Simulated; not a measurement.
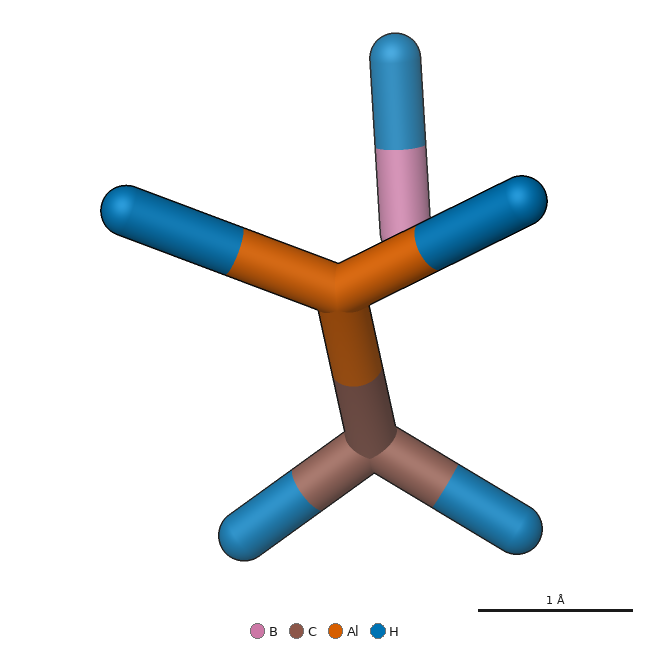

The structure as it stands in the input.

The calculation was set up as follows.

```yaml
crystal:
  periodic: [false, false, false]
  atoms:
    - {symbol: B, position_ang: [0.814573, -1.130045, 0.970022]}
    - {symbol: C, position_ang: [0.467305, 0.711317, 0.250319]}
    - {symbol: Al, position_ang: [-0.671080, 0.315373, -0.662018]}
    - {symbol: H, position_ang: [-0.397088, -0.166619, -2.077296]}
    - {symbol: H, position_ang: [-2.098655, 0.267148, -0.142302]}
    - {symbol: H, position_ang: [0.256792, 1.294577, 1.151294]}
    - {symbol: H, position_ang: [1.430544, 0.995389, -0.182853]}
    - {symbol: H, position_ang: [0.197413, -2.041037, 0.635796]}
basis:
  gaussian: {orbitals: def2-SVP}
magnetization: {spin_polarized: true, initial_magnetization: 1}
hamiltonian: {xc: pbe, dispersion: d4}
relax: {f_tol: 0.03, max_steps: 250}
```

Command:

```sh
dft run in.yaml --threads 2 --pin off --events-out ev --progress --plain --max-ram 4352MiB
```

Output (its end):

```
mean field -8378.87475885 eV, -307.9179679826 hartree, gradient 1.6e-5 eV, S^2 0.753703; 2 other end points of the search recorded, 0 dependent functions left out
the calculation of the forces begins
reference -8378.87479861 eV, -307.9179694436 hartree; 15, 14 occupied and 56, 57 virtual orbitals, 795 factors
Total energy: -8378.99752040 eV, -307.9224793862 hartree
Atom 0 at     0.928652    -0.877745     0.538447 Å, force     0.009548     0.015613    -0.004326 eV/Å
Atom 1 at     0.825672     0.596445     0.507714 Å, force    -0.007996     0.025838     0.023519 eV/Å
Atom 2 at    -0.752518    -0.000064    -0.721787 Å, force     0.005338    -0.029956     0.021902 eV/Å
Atom 3 at    -0.613522    -0.582227    -2.201251 Å, force    -0.008261     0.002425    -0.001238 eV/Å
Atom 4 at    -2.134905     0.423299    -0.046937 Å, force     0.010135    -0.000878    -0.010049 eV/Å
Atom 5 at     0.079499     1.125330     1.145428 Å, force     0.015610    -0.004543    -0.013235 eV/Å
Atom 6 at     1.692593     1.237112     0.266409 Å, force    -0.004176    -0.009553     0.001170 eV/Å
Atom 7 at    -0.025667    -1.676047     0.454939 Å, force    -0.020199     0.001054    -0.017743 eV/Å
Dipole moment:    -0.038696     0.222736     0.060028 e Å
```

Time and hardware: a run of the calculation behind this (8 atoms in its input) took 43 s (wall time) on 2 threads of Arm Neoverse N1. The host was shared, so the time is rough. The program was a development build.
